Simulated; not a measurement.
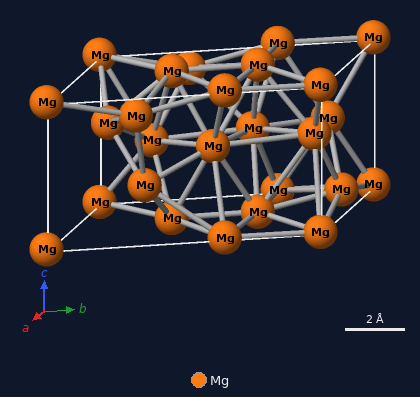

Fig. 1: The structure as given in the input (ball-and-stick view of the cell of the calculation, seen slightly off an axis). An atom can appear more than once, as a periodic image.

## Molecular dynamics, with input and output: Mg (part 1 of 5)

Mg (defect cell, 13 atoms in the cell), computed with DFT r2SCAN, scalar-relativistic, plane waves, PAW, no spin polarisation.

It belongs to a series of runs on one base structure; here: dynamics from the start.

The program's output:
```
Warning: md: disabling space-group detection — thermal motion breaks the input geometry's symmetry, so no spatial operation reduces the k-mesh or symmetrises the density; time reversal is kept, so that k and −k are solved as one point where they differ and the mesh holds both, and exact exchange and, on two spinor components, a DFT+U term hold to it where the run has them: on two components no moment then forms, and a state that bears one, which a typed moment (crystal.atoms[].spin; refused beside efield: under a hybrid functional) reaches, can lie lower, under hf by electronvolts; crystal.symmetry.detect: false (a key that needs symmetry detection or time reversal refuses this as the deck is read) with time_reversal: false beside it drops time reversal too
Engine: dft, x86_64-unknown-linux-gnu
Pseudopotentials: kind: paw
Pseudopotential: Mg, paw, valence charge 10, recommended cutoff 500 eV (meta_gga), Mg.paw
Functional definition: r2SCAN
  parameter k0 = 0.174
  parameter k1 = 0.065
  parameter a1 = 4.9479
  exchange = r2scan_x(k0 = k0, k1 = k1, a1 = a1)
  correlation = r2scan_c
Crystal: 13 atoms, lattice volume = 279.115 Å³
Basis set: ecut = 500 eV, 7087 PW (Γ), exchange–correlation on 192×288×160 points (64 copies of the dense FFT grid, shifted against one another)
Bands: 78, of which v1, the nominal top of the filled ones, is band 65 counted from 1 (64 counted from 0)
Symmetry: 1 space group operations
k-points: 8
Non-local potential: Mg, projectors of the file, l = 0: 3, l = 1: 2, l = 2: 1
PAW form: soft (Blöchl's): semilocal exchange-correlation on the pseudo side does not see the compensation charge
PAW frozen core: Mg, regenerated for the run's functional (the file was generated under x = pbe(κ = 0.804, μ = 0.2195149727645171), c = pbe(β = 0.06672455060314922))
PAW one-centre angular grid: Mg, 302 points (default); XC on 224 Gauss nodes
Initial density: superposition of atomic densities (neutral atoms: chi_scale 0, normalization atom), corrected by the library's trained network
Initial wavefunctions: pseudopotential atomic-orbital guess
Functional: x = r2scan, c = r2scan; τ floored in thin density (d = 2e-4 eV/Å³)
SCF iter   1: F=-25041.298907 eV  HF=-25041.324490 eV  |F-HF|=2.56e-2  |Δ(HF+E_count)|=         —  Δρ=7.50e-3  dr2=1.01e-1  dr2_τ=5.38e-3  ethr=1.77e-3  ⟨swp⟩=10.1  Hψ=2682  notcnv=0  defer=6
preconditioner: auto → Kerker (q_TF=auto, 2.402 Å⁻¹)  [metal: Δε(μ)=0.063 eV  Ē_g=5.377 eV  σ=0.100 eV  W_gap=0.15  n_scr=64 (ndim 8)  ℏωp=11.3 eV  f_vac=0.000  D(μ)=3.41/eV (n_scr^D=14)]
SCF iter   2: F=-25041.349616 eV  HF=-25041.373914 eV  |F-HF|=2.43e-2  |Δ(HF+E_count)|=   4.94e-2  Δρ=3.40e-3  dr2=4.40e-2  dr2_τ=3.45e-4  ethr=7.78e-5  ⟨swp⟩=2.0  Hψ=1368  notcnv=0  defer=8
SCF iter   3: F=-25041.366640 eV  HF=-25041.372488 eV  |F-HF|=5.85e-3  |Δ(HF+E_count)|=   1.43e-3  Δρ=1.06e-3  dr2=9.85e-3  dr2_τ=4.93e-5  ethr=3.38e-5  ⟨swp⟩=2.9  Hψ=1181  notcnv=0  defer=8
SCF iter   4: F=-25041.371158 eV  HF=-25041.371307 eV  |F-HF|=1.49e-4  |Δ(HF+E_count)|=   1.18e-3  Δρ=1.99e-4  dr2=2.75e-4  dr2_τ=3.81e-6  ethr=7.57e-6  ⟨swp⟩=2.0  Hψ=706  notcnv=0  defer=8
SCF iter   5: F=-25041.371238 eV  HF=-25041.371252 eV  |F-HF|=1.38e-5  |Δ(HF+E_count)|=   5.57e-5  Δρ=4.95e-5  dr2=2.25e-5  dr2_τ=1.17e-7  ethr=2.11e-7  ⟨swp⟩=2.0  Hψ=767  notcnv=0  defer=8
SCF iter   6: F=-25041.371238 eV  HF=-25041.371239 eV  |F-HF|=9.07e-7  |Δ(HF+E_count)|=   1.26e-5  Δρ=1.31e-5  dr2=1.16e-6  dr2_τ=1.04e-8  ethr=1.73e-8  ⟨swp⟩=2.0  Hψ=741  notcnv=0  defer=8
SCF iter   7: F=-25041.371287 eV  HF=-25041.371287 eV  |F-HF|=7.55e-8  |Δ(HF+E_count)|=   4.84e-5  Δρ=4.36e-6  dr2=1.08e-7  dr2_τ=1.16e-9  ethr=8.94e-10  ⟨swp⟩=2.0  Hψ=1068  notcnv=0  defer=8
SCF iter   8: F=-25041.371287 eV  HF=-25041.371287 eV  |F-HF|=4.15e-9  |Δ(HF+E_count)|=   2.90e-8  Δρ=1.35e-6  dr2=8.56e-9  dr2_τ=4.75e-11  ethr=1.00e-11  ⟨swp⟩=4.1  Hψ=1819  notcnv=0
SCF 1 converged in 8 iterations: F = -25041.371287 eV  dr2 = 8.56e-9
  greatest PAW one-centre occupation: 1.000 electrons in one spin orbital (limit 2), on the Mg atom at site 12 (counted from 0), in its partial waves of l = 0
md step     0: t =     0.00 fs  T =   830.8 K  F+E_penalty+E_count = -25041.37128740 eV  E_kin = 1.396008 eV  (8 SCF iters)
Initial density: handed on by an earlier stage of this run
Initial wavefunctions: those handed on with the density
iter 1 solved again at ethr=4.82e-6 eV; its pass at ethr=3.10e-3 eV (dr2=6.26e-3 eV) is discarded
SCF iter   1: F=-25041.343961 eV  HF=-25041.270098 eV  |F-HF|=7.39e-2  |Δ(HF+E_count)|=         —  Δρ=7.97e-4  dr2=6.15e-3  dr2_τ=4.13e-2  ethr=4.82e-6  ⟨swp⟩=2.1  Hψ=3400  notcnv=0
preconditioner: auto → Kerker (q_TF=auto, 2.402 Å⁻¹)  [metal: Δε(μ)=0.065 eV  Ē_g=5.377 eV  σ=0.100 eV  W_gap=0.16  n_scr=64 (ndim 8)  ℏωp=11.3 eV  f_vac=0.000  D(μ)=3.43/eV (n_scr^D=14)]
SCF iter   2: F=-25041.348577 eV  HF=-25041.350219 eV  |F-HF|=1.64e-3  |Δ(HF+E_count)|=   8.01e-2  Δρ=6.01e-4  dr2=2.57e-3  dr2_τ=1.00e-5  ethr=4.73e-6  ⟨swp⟩=2.0  Hψ=1275  notcnv=0
SCF iter   3: F=-25041.349674 eV  HF=-25041.349784 eV  |F-HF|=1.10e-4  |Δ(HF+E_count)|=   4.35e-4  Δρ=1.84e-4  dr2=1.88e-4  dr2_τ=5.71e-6  ethr=1.98e-6  ⟨swp⟩=2.0  Hψ=740  notcnv=0
SCF iter   4: F=-25041.349751 eV  HF=-25041.349758 eV  |F-HF|=6.78e-6  |Δ(HF+E_count)|=   2.60e-5  Δρ=1.01e-4  dr2=1.89e-5  dr2_τ=2.84e-7  ethr=1.45e-7  ⟨swp⟩=2.0  Hψ=738  notcnv=0
SCF iter   5: F=-25041.349749 eV  HF=-25041.349749 eV  |F-HF|=3.68e-7  |Δ(HF+E_count)|=   8.99e-6  Δρ=2.84e-5  dr2=2.11e-6  dr2_τ=3.49e-8  ethr=1.45e-8  ⟨swp⟩=2.0  Hψ=754  notcnv=0
SCF iter   6: F=-25041.349803 eV  HF=-25041.349803 eV  |F-HF|=1.63e-8  |Δ(HF+E_count)|=   5.38e-5  Δρ=1.09e-5  dr2=4.00e-7  dr2_τ=3.78e-9  ethr=1.62e-9  ⟨swp⟩=2.0  Hψ=701  notcnv=0
SCF iter   7: F=-25041.349803 eV  HF=-25041.349803 eV  |F-HF|=9.68e-10  |Δ(HF+E_count)|=   5.38e-8  Δρ=4.79e-6  dr2=6.01e-8  dr2_τ=9.02e-10  ethr=3.08e-10  ⟨swp⟩=2.0  Hψ=688  notcnv=0
SCF iter   8: F=-25041.349803 eV  HF=-25041.349803 eV  |F-HF|=1.46e-11  |Δ(HF+E_count)|=   8.06e-9  Δρ=2.25e-6  dr2=1.25e-8  dr2_τ=2.05e-10  ethr=1.00e-11  ⟨swp⟩=4.0  Hψ=2124  notcnv=0
SCF 2 converged in 8 iterations: F = -25041.349803 eV  dr2 = 1.25e-8
md step     1: t =     3.00 fs  T =   717.7 K  F+E_penalty+E_count = -25041.34980290 eV  E_kin = 1.206011 eV  (8 SCF iters)
[... from here on the SCF iterations and repeated set-up lines of each step are left out, up to the last step ...]
md step     2: t =     6.00 fs  T =   873.8 K  F+E_penalty+E_count = -25041.28623068 eV  E_kin = 1.468318 eV  (9 SCF iters)
md step     3: t =     9.00 fs  T =   864.2 K  F+E_penalty+E_count = -25041.18389449 eV  E_kin = 1.452190 eV  (9 SCF iters)
md step     4: t =    12.00 fs  T =   682.4 K  F+E_penalty+E_count = -25041.05770924 eV  E_kin = 1.146714 eV  (9 SCF iters)
md step     5: t =    15.00 fs  T =   483.1 K  F+E_penalty+E_count = -25040.94898438 eV  E_kin = 0.811792 eV  (7 SCF iters)
md step     6: t =    18.00 fs  T =   512.9 K  F+E_penalty+E_count = -25040.86988997 eV  E_kin = 0.861808 eV  (7 SCF iters)
md step     7: t =    21.00 fs  T =   587.3 K  F+E_penalty+E_count = -25040.78370605 eV  E_kin = 0.986804 eV  (7 SCF iters)
md step     8: t =    24.00 fs  T =   756.5 K  F+E_penalty+E_count = -25040.70119605 eV  E_kin = 1.271140 eV  (7 SCF iters)
md step     9: t =    27.00 fs  T =   893.2 K  F+E_penalty+E_count = -25040.64434023 eV  E_kin = 1.500879 eV  (7 SCF iters)
md step    10: t =    30.00 fs  T =   575.2 K  F+E_penalty+E_count = -25040.61357032 eV  E_kin = 0.966538 eV  (8 SCF iters)
md step    11: t =    33.00 fs  T =   724.4 K  F+E_penalty+E_count = -25040.58658656 eV  E_kin = 1.217300 eV  (7 SCF iters)
md step    12: t =    36.00 fs  T =   792.7 K  F+E_penalty+E_count = -25040.56201502 eV  E_kin = 1.332007 eV  (7 SCF iters)
md step    13: t =    39.00 fs  T =   876.8 K  F+E_penalty+E_count = -25040.55193223 eV  E_kin = 1.473432 eV  (7 SCF iters)
md step    14: t =    42.00 fs  T =   648.2 K  F+E_penalty+E_count = -25040.54386285 eV  E_kin = 1.089192 eV  (7 SCF iters)
md step    15: t =    45.00 fs  T =   801.3 K  F+E_penalty+E_count = -25040.57041436 eV  E_kin = 1.346406 eV  (7 SCF iters)
md step    16: t =    48.00 fs  T =   864.7 K  F+E_penalty+E_count = -25040.60242865 eV  E_kin = 1.453051 eV  (7 SCF iters)
md step    17: t =    51.00 fs  T =   839.3 K  F+E_penalty+E_count = -25040.60130561 eV  E_kin = 1.410402 eV  (6 SCF iters)
md step    18: t =    54.00 fs  T =   814.7 K  F+E_penalty+E_count = -25040.59591047 eV  E_kin = 1.369056 eV  (7 SCF iters)
md step    19: t =    57.00 fs  T =   757.3 K  F+E_penalty+E_count = -25040.61945270 eV  E_kin = 1.272519 eV  (7 SCF iters)
md step    20: t =    60.00 fs  T =   675.8 K  F+E_penalty+E_count = -25040.65180664 eV  E_kin = 1.135520 eV  (8 SCF iters)
md step    21: t =    63.00 fs  T =   669.4 K  F+E_penalty+E_count = -25040.67007914 eV  E_kin = 1.124903 eV  (7 SCF iters)
md step    22: t =    66.00 fs  T =   631.4 K  F+E_penalty+E_count = -25040.67101769 eV  E_kin = 1.060925 eV  (7 SCF iters)
md step    23: t =    69.00 fs  T =   632.5 K  F+E_penalty+E_count = -25040.68898761 eV  E_kin = 1.062863 eV  (7 SCF iters)
md step    24: t =    72.00 fs  T =   911.3 K  F+E_penalty+E_count = -25040.72942967 eV  E_kin = 1.531278 eV  (7 SCF iters)
md step    25: t =    75.00 fs  T =  1116.8 K  F+E_penalty+E_count = -25040.73769536 eV  E_kin = 1.876583 eV  (7 SCF iters)
md step    26: t =    78.00 fs  T =  1105.8 K  F+E_penalty+E_count = -25040.70129780 eV  E_kin = 1.858134 eV  (7 SCF iters)
md step    27: t =    81.00 fs  T =   814.8 K  F+E_penalty+E_count = -25040.62493773 eV  E_kin = 1.369155 eV  (7 SCF iters)
md step    28: t =    84.00 fs  T =   736.6 K  F+E_penalty+E_count = -25040.51872313 eV  E_kin = 1.237772 eV  (7 SCF iters)
md step    29: t =    87.00 fs  T =   708.1 K  F+E_penalty+E_count = -25040.41550600 eV  E_kin = 1.189903 eV  (7 SCF iters)
md step    30: t =    90.00 fs  T =  1000.3 K  F+E_penalty+E_count = -25040.31297599 eV  E_kin = 1.680926 eV  (8 SCF iters)
md step    31: t =    93.00 fs  T =  1104.2 K  F+E_penalty+E_count = -25040.19155062 eV  E_kin = 1.855470 eV  (7 SCF iters)
md step    32: t =    96.00 fs  T =  1144.6 K  F+E_penalty+E_count = -25040.08918454 eV  E_kin = 1.923310 eV  (7 SCF iters)
md step    33: t =    99.00 fs  T =  1124.8 K  F+E_penalty+E_count = -25039.99840729 eV  E_kin = 1.890139 eV  (7 SCF iters)
md step    34: t =   102.00 fs  T =  1007.0 K  F+E_penalty+E_count = -25039.87611849 eV  E_kin = 1.692102 eV  (7 SCF iters)
md step    35: t =   105.00 fs  T =  1021.0 K  F+E_penalty+E_count = -25039.72655883 eV  E_kin = 1.715585 eV  (7 SCF iters)
md step    36: t =   108.00 fs  T =  1371.4 K  F+E_penalty+E_count = -25039.60455925 eV  E_kin = 2.304509 eV  (8 SCF iters)
md step    37: t =   111.00 fs  T =  1419.2 K  F+E_penalty+E_count = -25039.51356021 eV  E_kin = 2.384812 eV  (7 SCF iters)
md step    38: t =   114.00 fs  T =  1214.6 K  F+E_penalty+E_count = -25039.42823782 eV  E_kin = 2.041029 eV  (7 SCF iters)
md step    39: t =   117.00 fs  T =  1122.4 K  F+E_penalty+E_count = -25039.35771610 eV  E_kin = 1.886130 eV  (7 SCF iters)
md step    40: t =   120.00 fs  T =  1235.4 K  F+E_penalty+E_count = -25039.31256255 eV  E_kin = 2.075858 eV  (9 SCF iters)
md step    41: t =   123.00 fs  T =  1172.0 K  F+E_penalty+E_count = -25039.27029339 eV  E_kin = 1.969361 eV  (7 SCF iters)
md step    42: t =   126.00 fs  T =  1336.2 K  F+E_penalty+E_count = -25039.22563426 eV  E_kin = 2.245370 eV  (7 SCF iters)
md step    43: t =   129.00 fs  T =  1127.9 K  F+E_penalty+E_count = -25039.18289874 eV  E_kin = 1.895266 eV  (7 SCF iters)
md step    44: t =   132.00 fs  T =  1060.1 K  F+E_penalty+E_count = -25039.17745907 eV  E_kin = 1.781434 eV  (7 SCF iters)
md step    45: t =   135.00 fs  T =   942.8 K  F+E_penalty+E_count = -25039.21604460 eV  E_kin = 1.584180 eV  (7 SCF iters)
md step    46: t =   138.00 fs  T =   605.3 K  F+E_penalty+E_count = -25039.25988620 eV  E_kin = 1.017192 eV  (7 SCF iters)
md step    47: t =   141.00 fs  T =   707.7 K  F+E_penalty+E_count = -25039.34097449 eV  E_kin = 1.189192 eV  (7 SCF iters)
md step    48: t =   144.00 fs  T =   708.4 K  F+E_penalty+E_count = -25039.48477931 eV  E_kin = 1.190352 eV  (7 SCF iters)
md step    49: t =   147.00 fs  T =   735.6 K  F+E_penalty+E_count = -25039.65384868 eV  E_kin = 1.236164 eV  (7 SCF iters)
md step    50: t =   150.00 fs  T =   944.3 K  F+E_penalty+E_count = -25039.83314025 eV  E_kin = 1.586733 eV  (8 SCF iters)
md step    51: t =   153.00 fs  T =  1040.0 K  F+E_penalty+E_count = -25040.03312579 eV  E_kin = 1.747668 eV  (7 SCF iters)
md step    52: t =   156.00 fs  T =   924.7 K  F+E_penalty+E_count = -25040.20603297 eV  E_kin = 1.553824 eV  (7 SCF iters)
md step    53: t =   159.00 fs  T =   966.2 K  F+E_penalty+E_count = -25040.30678248 eV  E_kin = 1.623622 eV  (7 SCF iters)
md step    54: t =   162.00 fs  T =   818.1 K  F+E_penalty+E_count = -25040.38811836 eV  E_kin = 1.374739 eV  (7 SCF iters)
md step    55: t =   165.00 fs  T =   930.3 K  F+E_penalty+E_count = -25040.45752481 eV  E_kin = 1.563288 eV  (7 SCF iters)
md step    56: t =   168.00 fs  T =  1051.3 K  F+E_penalty+E_count = -25040.50462844 eV  E_kin = 1.766661 eV  (7 SCF iters)
md step    57: t =   171.00 fs  T =  1013.0 K  F+E_penalty+E_count = -25040.51977427 eV  E_kin = 1.702210 eV  (7 SCF iters)
md step    58: t =   174.00 fs  T =   802.3 K  F+E_penalty+E_count = -25040.49835539 eV  E_kin = 1.348150 eV  (7 SCF iters)
md step    59: t =   177.00 fs  T =   718.4 K  F+E_penalty+E_count = -25040.47097489 eV  E_kin = 1.207259 eV  (7 SCF iters)
md step    60: t =   180.00 fs  T =   646.1 K  F+E_penalty+E_count = -25040.43947727 eV  E_kin = 1.085765 eV  (8 SCF iters)
md step    61: t =   183.00 fs  T =   570.3 K  F+E_penalty+E_count = -25040.39183872 eV  E_kin = 0.958360 eV  (7 SCF iters)
md step    62: t =   186.00 fs  T =   551.4 K  F+E_penalty+E_count = -25040.33154877 eV  E_kin = 0.926595 eV  (7 SCF iters)
md step    63: t =   189.00 fs  T =   543.2 K  F+E_penalty+E_count = -25040.26036748 eV  E_kin = 0.912847 eV  (7 SCF iters)
md step    64: t =   192.00 fs  T =   475.7 K  F+E_penalty+E_count = -25040.17951044 eV  E_kin = 0.799314 eV  (7 SCF iters)
md step    65: t =   195.00 fs  T =   334.7 K  F+E_penalty+E_count = -25040.10197776 eV  E_kin = 0.562355 eV  (7 SCF iters)
md step    66: t =   198.00 fs  T =   533.9 K  F+E_penalty+E_count = -25040.05698861 eV  E_kin = 0.897165 eV  (7 SCF iters)
md step    67: t =   201.00 fs  T =   848.2 K  F+E_penalty+E_count = -25040.01504072 eV  E_kin = 1.425300 eV  (7 SCF iters)
md step    68: t =   204.00 fs  T =   821.6 K  F+E_penalty+E_count = -25039.98322599 eV  E_kin = 1.380681 eV  (7 SCF iters)
md step    69: t =   207.00 fs  T =   847.9 K  F+E_penalty+E_count = -25039.96401355 eV  E_kin = 1.424844 eV  (7 SCF iters)
md step    70: t =   210.00 fs  T =   871.9 K  F+E_penalty+E_count = -25039.92711229 eV  E_kin = 1.465198 eV  (9 SCF iters)
md step    71: t =   213.00 fs  T =   693.2 K  F+E_penalty+E_count = -25039.86675821 eV  E_kin = 1.164809 eV  (7 SCF iters)
md step    72: t =   216.00 fs  T =   620.2 K  F+E_penalty+E_count = -25039.85061080 eV  E_kin = 1.042119 eV  (7 SCF iters)
md step    73: t =   219.00 fs  T =   577.2 K  F+E_penalty+E_count = -25039.91692384 eV  E_kin = 0.969940 eV  (7 SCF iters)
md step    74: t =   222.00 fs  T =   716.2 K  F+E_penalty+E_count = -25040.02830303 eV  E_kin = 1.203566 eV  (7 SCF iters)
md step    75: t =   225.00 fs  T =   799.7 K  F+E_penalty+E_count = -25040.17962768 eV  E_kin = 1.343861 eV  (7 SCF iters)
md step    76: t =   228.00 fs  T =  1098.6 K  F+E_penalty+E_count = -25040.32817716 eV  E_kin = 1.846148 eV  (7 SCF iters)
md step    77: t =   231.00 fs  T =  1223.3 K  F+E_penalty+E_count = -25040.43291800 eV  E_kin = 2.055526 eV  (7 SCF iters)
md step    78: t =   234.00 fs  T =  1252.4 K  F+E_penalty+E_count = -25040.48788507 eV  E_kin = 2.104509 eV  (7 SCF iters)
md step    79: t =   237.00 fs  T =   873.5 K  F+E_penalty+E_count = -25040.49243022 eV  E_kin = 1.467845 eV  (7 SCF iters)
md step    80: t =   240.00 fs  T =   846.9 K  F+E_penalty+E_count = -25040.46380270 eV  E_kin = 1.423168 eV  (8 SCF iters)
md step    81: t =   243.00 fs  T =   768.5 K  F+E_penalty+E_count = -25040.42176768 eV  E_kin = 1.291307 eV  (7 SCF iters)
md step    82: t =   246.00 fs  T =   959.6 K  F+E_penalty+E_count = -25040.36981191 eV  E_kin = 1.612507 eV  (7 SCF iters)
md step    83: t =   249.00 fs  T =   818.8 K  F+E_penalty+E_count = -25040.29290544 eV  E_kin = 1.375935 eV  (7 SCF iters)
md step    84: t =   252.00 fs  T =   776.7 K  F+E_penalty+E_count = -25040.22473754 eV  E_kin = 1.305209 eV  (7 SCF iters)
md step    85: t =   255.00 fs  T =   788.2 K  F+E_penalty+E_count = -25040.19425789 eV  E_kin = 1.324476 eV  (7 SCF iters)
md step    86: t =   258.00 fs  T =   762.3 K  F+E_penalty+E_count = -25040.20954663 eV  E_kin = 1.280971 eV  (7 SCF iters)
md step    87: t =   261.00 fs  T =   892.0 K  F+E_penalty+E_count = -25040.24863935 eV  E_kin = 1.498941 eV  (7 SCF iters)
md step    88: t =   264.00 fs  T =   983.4 K  F+E_penalty+E_count = -25040.30778392 eV  E_kin = 1.652558 eV  (7 SCF iters)
md step    89: t =   267.00 fs  T =   987.7 K  F+E_penalty+E_count = -25040.37280065 eV  E_kin = 1.659690 eV  (7 SCF iters)
md step    90: t =   270.00 fs  T =   999.2 K  F+E_penalty+E_count = -25040.41003809 eV  E_kin = 1.679104 eV  (9 SCF iters)
md step    91: t =   273.00 fs  T =   901.8 K  F+E_penalty+E_count = -25040.42825935 eV  E_kin = 1.515382 eV  (7 SCF iters)
md step    92: t =   276.00 fs  T =   717.4 K  F+E_penalty+E_count = -25040.45530480 eV  E_kin = 1.205536 eV  (7 SCF iters)
md step    93: t =   279.00 fs  T =   693.4 K  F+E_penalty+E_count = -25040.48944278 eV  E_kin = 1.165107 eV  (7 SCF iters)
md step    94: t =   282.00 fs  T =   626.4 K  F+E_penalty+E_count = -25040.51731072 eV  E_kin = 1.052533 eV  (7 SCF iters)
```

The r2SCAN dynamics run behind this (13 atoms in its input) needed 20 min of wall time on 2 threads of AMD EPYC 9R14 (Zen 4), with a peak memory of 1.3 GiB. Launch command: `dft run input.yaml --threads 2 --pin off --max-ram 5120MiB --backend cpu --events-out ev --progress --plain --runs-dir out`. The host was shared with other jobs. The program was a development build.
